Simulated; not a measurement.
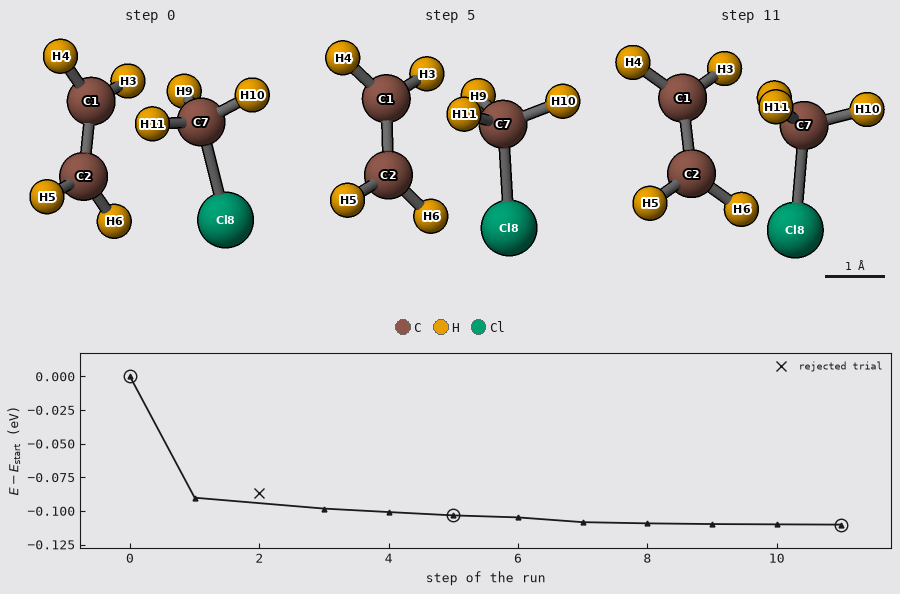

Frames of a relaxation of C$_{3}$H$_{7}$Cl (coarse preliminary run), marked on the history of the run. The picture is a ball-and-stick view, seen from a free direction.

The calculation used RKS PBE-D4/def2-SVP.

The input:
```yaml
crystal:
  periodic: [false, false, false]
  atoms:
    - {symbol: C, position_ang: [0.537600, 0.240800, -1.709500]}
    - {symbol: C, position_ang: [-0.647200, -0.309600, -1.541500]}
    - {symbol: H, position_ang: [1.389500, -0.328300, -2.042800]}
    - {symbol: H, position_ang: [0.711000, 1.291200, -1.534500]}
    - {symbol: H, position_ang: [-1.499900, 0.258100, -1.207900]}
    - {symbol: H, position_ang: [-0.819000, -1.358200, -1.719100]}
    - {symbol: C, position_ang: [0.150700, 0.166600, 1.963800]}
    - {symbol: Cl, position_ang: [-0.835800, -1.301700, 1.823400]}
    - {symbol: H, position_ang: [0.724400, 0.272700, 1.047800]}
    - {symbol: H, position_ang: [0.805400, 0.056300, 2.822700]}
    - {symbol: H, position_ang: [-0.516800, 1.012000, 2.097700]}
basis:
  gaussian: {orbitals: def2-SVP}
hamiltonian: {xc: pbe, dispersion: d4}
relax: {f_tol: 0.03, max_steps: 250}
```

Command:
```bash
dft run in.yaml --threads 4 --pin off --events-out ev --progress --plain --max-ram 9574MiB
```

> Describe the path.

The largest move after the best rigid fit is that of Cl8, 0.64 Å. By element the largest moves are Cl 0.64 Å, H 0.58 Å, C 0.18 Å. Some distances before and after: C1–H3 1.077 → 1.103 Å, C1–C2 1.317 → 1.342 Å, C7–H10 1.086 → 1.106 Å, C7–Cl8 1.774 → 1.793 Å. The energy falls by 0.110 eV in 10 accepted moves (11 points after the start). Largest force component: 0.87 eV/Å at the start, 0.028 eV/Å at the end. The line search rejected the trial step at point 2 of the run, counted from 0. The forces were under the threshold at step 8 (counted from 0), but the run went on from there. From step 0 to 5: H and Cl atoms move most (0.35 Å), energy −0.103 eV. From step 5 to 11: Cl8 moves most (0.29 Å), energy −0.007 eV.

```json
{"step": "0", "E − E(0), eV": "0.0000", "largest force component, eV/Å": "0.8699", "note": ""}
{"step": "1", "E − E(0), eV": "-0.0901", "largest force component, eV/Å": "0.1792", "note": ""}
{"step": "2", "E − E(0), eV": "-0.0863", "largest force component, eV/Å": "0.4591", "note": "rejected"}
{"step": "3", "E − E(0), eV": "-0.0982", "largest force component, eV/Å": "0.0587", "note": ""}
{"step": "4", "E − E(0), eV": "-0.1008", "largest force component, eV/Å": "0.1541", "note": ""}
{"step": "5", "E − E(0), eV": "-0.1033", "largest force component, eV/Å": "0.1262", "note": ""}
{"step": "6", "E − E(0), eV": "-0.1048", "largest force component, eV/Å": "0.2285", "note": ""}
{"step": "7", "E − E(0), eV": "-0.1083", "largest force component, eV/Å": "0.0905", "note": ""}
{"step": "8", "E − E(0), eV": "-0.1092", "largest force component, eV/Å": "0.0269", "note": ""}
{"step": "9", "E − E(0), eV": "-0.1097", "largest force component, eV/Å": "0.0181", "note": ""}
{"step": "10", "E − E(0), eV": "-0.1099", "largest force component, eV/Å": "0.0603", "note": ""}
{"step": "11", "E − E(0), eV": "-0.1101", "largest force component, eV/Å": "0.0283", "note": ""}
```

Limits of the set-up: the start holds two separate molecules, 2.8 Å apart at their closest, whose relative position is a soft coordinate.

Run time: the run behind this (11 atoms in its input) took 10 s (wall time) on 4 threads of AMD EPYC 7R43. The host was shared, so the time is rough. The program was a development build.
